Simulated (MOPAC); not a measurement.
# Geometry relaxation of CH3BrF2Sn (part 2 of 2)

CH3BrF2Sn; PM6-D3, closed shell, dispersion D3 (MOPAC 23.2.5). The atoms were displaced at random from an optimised geometry.

Geometry of the input (Å):
```
C  -0.9675  -0.2686  0.7115
Sn 0.7148  0.1271  -0.4778
F  2.2974  0.3157  0.5895
F  1.1319  -1.3144  -1.6130
Br 0.6609  2.1296  -1.9096
H  -1.8464  -0.3812  0.0485
H  -0.7690  -1.1871  1.2437
H  -1.1266  0.5685  1.3932
```

Trajectory as extended XYZ, continued
```
8
Properties=species:S:1:pos:R:3:forces:R:3 step=8 energy=-6.53067
C    -0.9541   -0.2552    0.6994   -0.0196  -0.0234   0.0025
Sn    0.7232    0.1543   -0.4943    0.0124  -0.0004  -0.0090
F     2.3111    0.3197    0.6584    0.0176   0.0215   0.0121
F     1.1226   -1.3770   -1.6673   -0.0242   0.0015  -0.0061
Br    0.6497    2.1226   -1.9044   -0.0089  -0.0175   0.0167
H    -1.8594   -0.3922    0.1051    0.0413   0.0080   0.0119
H    -0.7955   -1.1745    1.2708   -0.0218   0.0075  -0.0098
H    -1.1433    0.5415    1.4203    0.0032   0.0029  -0.0184
8
Properties=species:S:1:pos:R:3:forces:R:3 step=9 energy=-6.53084
C    -0.9540   -0.2555    0.6994   -0.0110  -0.0172  -0.0074
Sn    0.7241    0.1542   -0.4944    0.0019  -0.0167  -0.0021
F     2.3109    0.3212    0.6597    0.0171   0.0195   0.0090
F     1.1209   -1.3773   -1.6688   -0.0230   0.0093   0.0007
Br    0.6495    2.1221   -1.9040   -0.0082  -0.0124   0.0130
H    -1.8590   -0.3917    0.1053    0.0348   0.0034   0.0025
H    -0.7968   -1.1745    1.2712   -0.0169   0.0064  -0.0084
H    -1.1436    0.5422    1.4185    0.0052   0.0078  -0.0073
8
Properties=species:S:1:pos:R:3:forces:R:3 step=10 energy=-6.53123
C    -0.9528   -0.2563    0.6979   -0.0010   0.0220  -0.0191
Sn    0.7284    0.1520   -0.4939   -0.0143  -0.0258   0.0250
F     2.3116    0.3306    0.6654    0.0024   0.0036  -0.0138
F     1.1113   -1.3771   -1.6761   -0.0061   0.0103   0.0113
Br    0.6487    2.1195   -1.9020   -0.0052  -0.0014   0.0052
H    -1.8561   -0.3889    0.1024    0.0100  -0.0122  -0.0259
H    -0.8035   -1.1741    1.2720    0.0003   0.0034   0.0007
H    -1.1442    0.5473    1.4097    0.0138   0.0001   0.0166
8
Properties=species:S:1:pos:R:3:forces:R:3 step=11 energy=-6.53136
C    -0.9530   -0.2558    0.6971   -0.0030   0.0126  -0.0109
Sn    0.7281    0.1518   -0.4934   -0.0072  -0.0159   0.0119
F     2.3120    0.3311    0.6640    0.0090   0.0038  -0.0060
F     1.1113   -1.3766   -1.6758   -0.0058   0.0036   0.0073
Br    0.6488    2.1190   -1.9015   -0.0056   0.0013   0.0033
H    -1.8554   -0.3892    0.1000    0.0102  -0.0079  -0.0157
H    -0.8034   -1.1738    1.2712   -0.0047   0.0057  -0.0006
H    -1.1437    0.5474    1.4098    0.0071  -0.0032   0.0108
8
Properties=species:S:1:pos:R:3:forces:R:3 step=12 energy=-6.53146
C    -0.9534   -0.2542    0.6943   -0.0052  -0.0092   0.0100
Sn    0.7288    0.1504   -0.4918    0.0141   0.0185  -0.0090
F     2.3141    0.3355    0.6622    0.0122  -0.0027  -0.0001
F     1.1082   -1.3758   -1.6769    0.0014  -0.0145  -0.0006
Br    0.6485    2.1174   -1.8996   -0.0055   0.0066  -0.0012
H    -1.8524   -0.3893    0.0918    0.0051   0.0053   0.0067
H    -0.8056   -1.1723    1.2691   -0.0122   0.0035   0.0001
H    -1.1426    0.5483    1.4087   -0.0100  -0.0076  -0.0058
8
Properties=species:S:1:pos:R:3:forces:R:3 step=13 energy=-6.53150
C    -0.9534   -0.2546    0.6947   -0.0014  -0.0023   0.0040
Sn    0.7289    0.1507   -0.4922    0.0066   0.0064  -0.0022
F     2.3138    0.3348    0.6627    0.0107  -0.0014  -0.0026
F     1.1085   -1.3765   -1.6766    0.0000  -0.0074   0.0029
Br    0.6484    2.1178   -1.8999   -0.0051   0.0056  -0.0007
H    -1.8528   -0.3892    0.0931    0.0040   0.0020   0.0005
H    -0.8057   -1.1724    1.2697   -0.0085   0.0011  -0.0002
H    -1.1430    0.5480    1.4087   -0.0063  -0.0040  -0.0016
8
Properties=species:S:1:pos:R:3:forces:R:3 step=14 energy=-6.53153
C    -0.9535   -0.2548    0.6945    0.0031   0.0034  -0.0005
Sn    0.7294    0.1509   -0.4925    0.0014  -0.0027   0.0040
F     2.3142    0.3347    0.6628    0.0080  -0.0012  -0.0055
F     1.1080   -1.3777   -1.6758   -0.0004  -0.0008   0.0057
Br    0.6480    2.1184   -1.8998   -0.0044   0.0036   0.0000
H    -1.8527   -0.3890    0.0928    0.0013   0.0000  -0.0041
H    -0.8067   -1.1723    1.2699   -0.0041  -0.0038  -0.0009
H    -1.1437    0.5474    1.4083   -0.0047   0.0016   0.0013
8
Properties=species:S:1:pos:R:3:forces:R:3 step=15 energy=-6.53156
C    -0.9538   -0.2549    0.6937    0.0056   0.0056  -0.0025
Sn    0.7299    0.1510   -0.4926   -0.0006  -0.0075   0.0070
F     2.3151    0.3348    0.6622    0.0062  -0.0012  -0.0067
F     1.1074   -1.3793   -1.6744    0.0001   0.0033   0.0063
Br    0.6476    2.1190   -1.8994   -0.0037   0.0016   0.0002
H    -1.8521   -0.3888    0.0908   -0.0018  -0.0003  -0.0046
H    -0.8082   -1.1722    1.2694   -0.0007  -0.0072  -0.0020
H    -1.1444    0.5470    1.4076   -0.0051   0.0057   0.0021
8
Properties=species:S:1:pos:R:3:forces:R:3 step=16 energy=-6.53160
C    -0.9542   -0.2549    0.6920    0.0056   0.0052  -0.0025
Sn    0.7306    0.1511   -0.4926    0.0009  -0.0083   0.0072
F     2.3171    0.3351    0.6605    0.0051  -0.0010  -0.0059
F     1.1063   -1.3817   -1.6716    0.0013   0.0059   0.0040
Br    0.6468    2.1200   -1.8985   -0.0027  -0.0020   0.0008
H    -1.8509   -0.3884    0.0867   -0.0064   0.0007  -0.0020
H    -0.8108   -1.1724    1.2678    0.0028  -0.0086  -0.0032
H    -1.1458    0.5465    1.4061   -0.0065   0.0081   0.0016
8
Properties=species:S:1:pos:R:3:forces:R:3 step=17 energy=-6.53163
C    -0.9546   -0.2546    0.6903    0.0003   0.0014   0.0003
Sn    0.7310    0.1511   -0.4922    0.0053  -0.0031   0.0029
F     2.3192    0.3352    0.6582    0.0062  -0.0002  -0.0023
F     1.1057   -1.3836   -1.6687    0.0025   0.0037  -0.0011
Br    0.6460    2.1207   -1.8977   -0.0020  -0.0047   0.0011
H    -1.8500   -0.3879    0.0827   -0.0089   0.0026   0.0016
H    -0.8129   -1.1732    1.2653    0.0033  -0.0037  -0.0027
H    -1.1472    0.5465    1.4046   -0.0068   0.0040   0.0001
8
Properties=species:S:1:pos:R:3:forces:R:3 step=18 energy=-6.53164
C    -0.9547   -0.2545    0.6901   -0.0024  -0.0003   0.0010
Sn    0.7310    0.1512   -0.4921    0.0060  -0.0006   0.0008
F     2.3196    0.3351    0.6577    0.0069   0.0001  -0.0008
F     1.1058   -1.3836   -1.6683    0.0026   0.0019  -0.0025
Br    0.6459    2.1207   -1.8976   -0.0020  -0.0043   0.0009
H    -1.8502   -0.3876    0.0825   -0.0077   0.0029   0.0019
H    -0.8130   -1.1735    1.2644    0.0021  -0.0003  -0.0013
H    -1.1476    0.5467    1.4043   -0.0054   0.0007   0.0000
8
Properties=species:S:1:pos:R:3:forces:R:3 step=19 energy=-6.53165
C    -0.9552   -0.2541    0.6898   -0.0067  -0.0032   0.0020
Sn    0.7309    0.1513   -0.4916    0.0049   0.0029  -0.0024
F     2.3204    0.3345    0.6570    0.0067   0.0006   0.0014
F     1.1064   -1.3830   -1.6681    0.0021  -0.0013  -0.0038
Br    0.6457    2.1203   -1.8976   -0.0019  -0.0021   0.0001
H    -1.8514   -0.3868    0.0829   -0.0019   0.0028   0.0002
H    -0.8127   -1.1743    1.2624   -0.0023   0.0068   0.0024
H    -1.1488    0.5473    1.4040   -0.0009  -0.0066   0.0002
8
Properties=species:S:1:pos:R:3:forces:R:3 step=20 energy=-6.53166
C    -0.9554   -0.2540    0.6896   -0.0050  -0.0024   0.0012
Sn    0.7311    0.1513   -0.4915    0.0033   0.0015  -0.0014
F     2.3208    0.3346    0.6569    0.0055   0.0003   0.0006
F     1.1062   -1.3831   -1.6681    0.0023  -0.0001  -0.0029
Br    0.6455    2.1203   -1.8975   -0.0017  -0.0020  -0.0001
H    -1.8515   -0.3865    0.0824   -0.0014   0.0024   0.0002
H    -0.8131   -1.1741    1.2623   -0.0022   0.0050   0.0021
H    -1.1491    0.5471    1.4038   -0.0009  -0.0047   0.0004
8
Properties=species:S:1:pos:R:3:forces:R:3 step=21 energy=-6.53167
C    -0.9569   -0.2536    0.6882    0.0048   0.0014  -0.0002
Sn    0.7321    0.1513   -0.4908   -0.0027  -0.0032   0.0014
F     2.3232    0.3348    0.6560   -0.0027  -0.0013  -0.0027
F     1.1057   -1.3834   -1.6678    0.0026   0.0039   0.0009
Br    0.6446    2.1199   -1.8971   -0.0004  -0.0005  -0.0008
H    -1.8524   -0.3846    0.0798    0.0025  -0.0003  -0.0002
H    -0.8152   -1.1734    1.2612   -0.0042  -0.0036   0.0006
H    -1.1514    0.5464    1.4032    0.0002   0.0036   0.0009
8
Properties=species:S:1:pos:R:3:forces:R:3 step=22 energy=-6.53167
C    -0.9565   -0.2537    0.6887    0.0015   0.0002   0.0005
Sn    0.7318    0.1513   -0.4910   -0.0011  -0.0011   0.0004
F     2.3225    0.3347    0.6563    0.0000  -0.0008  -0.0014
F     1.1059   -1.3832   -1.6680    0.0025   0.0020  -0.0005
Br    0.6449    2.1199   -1.8972   -0.0008  -0.0008  -0.0005
H    -1.8521   -0.3850    0.0806    0.0015   0.0002   0.0003
H    -0.8147   -1.1736    1.2616   -0.0036  -0.0007   0.0007
H    -1.1508    0.5467    1.4034    0.0001   0.0011   0.0006
8
Properties=species:S:1:pos:R:3:forces:R:3 step=23 energy=-6.53168
C    -0.9564   -0.2537    0.6888    0.0006  -0.0001   0.0008
Sn    0.7317    0.1512   -0.4909   -0.0003  -0.0004  -0.0001
F     2.3223    0.3347    0.6563    0.0006  -0.0007  -0.0010
F     1.1061   -1.3829   -1.6682    0.0023   0.0012  -0.0008
Br    0.6450    2.1199   -1.8973   -0.0010  -0.0007  -0.0004
H    -1.8521   -0.3851    0.0808    0.0012   0.0003   0.0003
H    -0.8146   -1.1736    1.2618   -0.0035   0.0001   0.0006
H    -1.1506    0.5468    1.4035    0.0001   0.0004   0.0004
8
Properties=species:S:1:pos:R:3:forces:R:3 step=24 energy=-6.53168
C    -0.9565   -0.2536    0.6893   -0.0020  -0.0006   0.0014
Sn    0.7314    0.1512   -0.4907    0.0021   0.0018  -0.0014
F     2.3223    0.3343    0.6561    0.0019  -0.0002   0.0007
F     1.1068   -1.3818   -1.6689    0.0015  -0.0016  -0.0014
Br    0.6451    2.1195   -1.8975   -0.0017  -0.0004   0.0003
H    -1.8520   -0.3848    0.0811   -0.0001   0.0002   0.0006
H    -0.8152   -1.1736    1.2623   -0.0024   0.0020  -0.0002
H    -1.1507    0.5470    1.4039    0.0008  -0.0012  -0.0001
8
Properties=species:S:1:pos:R:3:forces:R:3 step=25 energy=-6.53168
C    -0.9567   -0.2535    0.6892   -0.0016  -0.0003   0.0009
Sn    0.7314    0.1512   -0.4905    0.0017   0.0012  -0.0011
F     2.3226    0.3342    0.6559    0.0012  -0.0002   0.0008
F     1.1070   -1.3817   -1.6689    0.0012  -0.0014  -0.0010
Br    0.6450    2.1194   -1.8975   -0.0016  -0.0002   0.0004
H    -1.8521   -0.3845    0.0807   -0.0004   0.0001   0.0005
H    -0.8159   -1.1735    1.2622   -0.0016   0.0015  -0.0004
H    -1.1510    0.5471    1.4038    0.0012  -0.0007  -0.0002
8
Properties=species:S:1:pos:R:3:forces:R:3 step=26 energy=-6.53168
C    -0.9572   -0.2532    0.6889    0.0006   0.0001  -0.0009
Sn    0.7317    0.1512   -0.4902   -0.0002  -0.0011   0.0004
F     2.3235    0.3340    0.6555   -0.0011  -0.0003   0.0003
F     1.1072   -1.3817   -1.6689    0.0007   0.0001   0.0006
Br    0.6445    2.1192   -1.8974   -0.0013   0.0002   0.0004
H    -1.8522   -0.3837    0.0798   -0.0008   0.0003  -0.0003
H    -0.8174   -1.1733    1.2618    0.0001  -0.0005  -0.0002
H    -1.1519    0.5471    1.4037    0.0020   0.0013  -0.0003
8
Properties=species:S:1:pos:R:3:forces:R:3 step=27 energy=-6.53168
C    -0.9571   -0.2533    0.6890    0.0000   0.0000  -0.0005
Sn    0.7317    0.1512   -0.4903    0.0001  -0.0007   0.0000
F     2.3233    0.3341    0.6557   -0.0005  -0.0003   0.0003
F     1.1071   -1.3817   -1.6689    0.0008  -0.0002   0.0002
Br    0.6446    2.1193   -1.8974   -0.0013   0.0001   0.0004
H    -1.8522   -0.3839    0.0800   -0.0008   0.0003   0.0000
H    -0.8170   -1.1734    1.2619   -0.0001   0.0001  -0.0002
H    -1.1516    0.5471    1.4037    0.0018   0.0007  -0.0002
8
Properties=species:S:1:pos:R:3:forces:R:3 step=28 energy=-6.53168
C    -0.9568   -0.2534    0.6892   -0.0004  -0.0002   0.0002
Sn    0.7315    0.1512   -0.4905    0.0006  -0.0002  -0.0002
F     2.3228    0.3340    0.6560    0.0002  -0.0002   0.0002
F     1.1072   -1.3817   -1.6690    0.0009  -0.0006  -0.0002
Br    0.6448    2.1193   -1.8975   -0.0014   0.0000   0.0004
H    -1.8522   -0.3841    0.0807   -0.0005   0.0005  -0.0001
H    -0.8164   -1.1734    1.2622   -0.0006   0.0006  -0.0001
H    -1.1510    0.5472    1.4038    0.0011   0.0000  -0.0001
8
Properties=species:S:1:pos:R:3:forces:R:3 step=29 energy=-6.53168
C    -0.9569   -0.2533    0.6891   -0.0002  -0.0001   0.0000
Sn    0.7316    0.1512   -0.4904    0.0004  -0.0004  -0.0002
F     2.3229    0.3340    0.6559    0.0001  -0.0001   0.0002
F     1.1073   -1.3817   -1.6690    0.0008  -0.0005  -0.0001
Br    0.6447    2.1193   -1.8975   -0.0013   0.0000   0.0004
H    -1.8522   -0.3840    0.0805   -0.0004   0.0007  -0.0001
H    -0.8166   -1.1733    1.2621   -0.0003   0.0005  -0.0001
H    -1.1510    0.5473    1.4037    0.0010   0.0000  -0.0001
8
Properties=species:S:1:pos:R:3:forces:R:3 step=30 energy=-6.53169
C    -0.9573   -0.2525    0.6886    0.0004  -0.0002  -0.0010
Sn    0.7320    0.1510   -0.4903   -0.0011  -0.0016   0.0002
F     2.3236    0.3334    0.6558   -0.0013   0.0002  -0.0001
F     1.1079   -1.3819   -1.6688    0.0005  -0.0002   0.0001
Br    0.6438    2.1193   -1.8972   -0.0004  -0.0002   0.0004
H    -1.8526   -0.3825    0.0797    0.0009   0.0020   0.0002
H    -0.8185   -1.1727    1.2616    0.0013   0.0000   0.0000
H    -1.1507    0.5483    1.4031   -0.0003  -0.0001   0.0002
8
Properties=species:S:1:pos:R:3:forces:R:3 step=31 energy=-6.53169
C    -0.9572   -0.2525    0.6887    0.0006   0.0001  -0.0002
Sn    0.7320    0.1510   -0.4904   -0.0008  -0.0013  -0.0001
F     2.3235    0.3333    0.6559   -0.0010   0.0002  -0.0002
F     1.1081   -1.3818   -1.6689    0.0004  -0.0004   0.0000
Br    0.6438    2.1193   -1.8972   -0.0004  -0.0001   0.0004
H    -1.8526   -0.3824    0.0799    0.0008   0.0018  -0.0001
H    -0.8183   -1.1726    1.2617    0.0009   0.0001  -0.0001
H    -1.1504    0.5484    1.4032   -0.0006  -0.0003   0.0003
8
Properties=species:S:1:pos:R:3:forces:R:3 step=32 energy=-6.53169
C    -0.9572   -0.2522    0.6886    0.0008   0.0004   0.0011
Sn    0.7319    0.1508   -0.4905    0.0004  -0.0003  -0.0008
F     2.3233    0.3331    0.6560   -0.0006   0.0004   0.0000
F     1.1085   -1.3819   -1.6689    0.0002  -0.0008  -0.0004
Br    0.6437    2.1193   -1.8971   -0.0003  -0.0002   0.0002
H    -1.8528   -0.3817    0.0801    0.0005   0.0010  -0.0002
H    -0.8181   -1.1724    1.2617   -0.0002  -0.0001  -0.0003
H    -1.1499    0.5487    1.4032   -0.0007  -0.0005   0.0004
8
Properties=species:S:1:pos:R:3:forces:R:3 step=33 energy=-6.53169
C    -0.9571   -0.2519    0.6886    0.0005   0.0005   0.0012
Sn    0.7320    0.1507   -0.4906    0.0006   0.0003  -0.0007
F     2.3231    0.3330    0.6561   -0.0003   0.0004   0.0000
F     1.1089   -1.3820   -1.6689    0.0000  -0.0007  -0.0003
Br    0.6435    2.1193   -1.8970   -0.0001  -0.0002  -0.0001
H    -1.8528   -0.3810    0.0802    0.0006   0.0006  -0.0001
H    -0.8183   -1.1721    1.2616   -0.0006  -0.0003  -0.0004
H    -1.1496    0.5491    1.4033   -0.0006  -0.0005   0.0004
8
Properties=species:S:1:pos:R:3:forces:R:3 step=34 energy=-6.53169
C    -0.9571   -0.2516    0.6885    0.0000   0.0003   0.0004
Sn    0.7321    0.1505   -0.4907    0.0001   0.0006   0.0000
F     2.3231    0.3330    0.6561    0.0001   0.0003   0.0000
F     1.1092   -1.3822   -1.6690   -0.0003  -0.0002   0.0001
Br    0.6432    2.1193   -1.8968    0.0002  -0.0002  -0.0005
H    -1.8528   -0.3800    0.0800    0.0001   0.0001   0.0001
H    -0.8188   -1.1719    1.2614   -0.0005  -0.0005  -0.0004
H    -1.1494    0.5494    1.4033    0.0002  -0.0004   0.0003
```

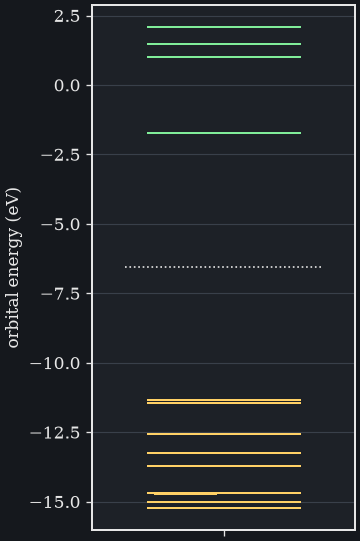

*Orbital energies near the frontier; the dotted line parts filled from empty levels, and levels within 0.02 eV of each other stand side by side.*

Highest filled −11.35 eV, lowest empty −1.73 eV, 9.62 eV apart.

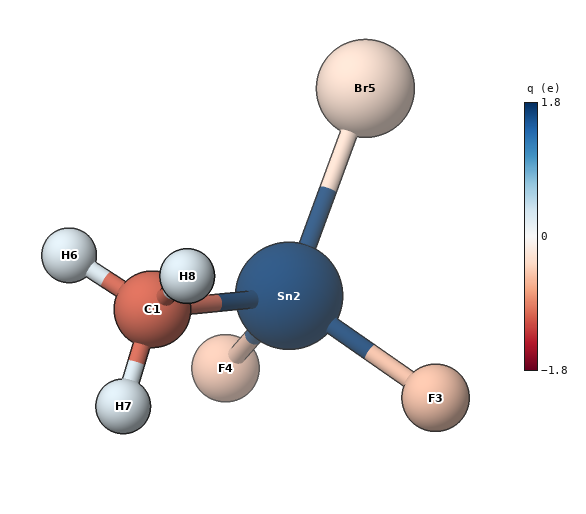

*Mulliken charges, as the colour of each atom (ball-and-stick view, seen at a tilt; atoms are numbered from 1 in the order of the input).*

By element: C −1.04, Sn +1.72, F −0.55, Br −0.34 and H +0.25 to +0.26 e.

Summary

| quantity | value |
| --- | --- |
| outcome | converged |
| total energy | −51.822509 hartree |
| dispersion energy | −0.001638 hartree |
| heat of formation | −150.62 kcal/mol |
| basis functions | 28 |
| largest force | 0.001 eV/Å |
| HOMO | −11.35 eV |
| LUMO | −1.73 eV |
| dipole moment | 4.03 D |
| peak memory | 0.094 GiB |

Notes

MOPAC's energies along a path are heats of formation.

Timing: the MOPAC run behind this (8 atoms in its input) took 0.14 s of wall time on one thread of Arm Neoverse V2. The command was `mopac job.mop`. The host was shared, so the time is rough.
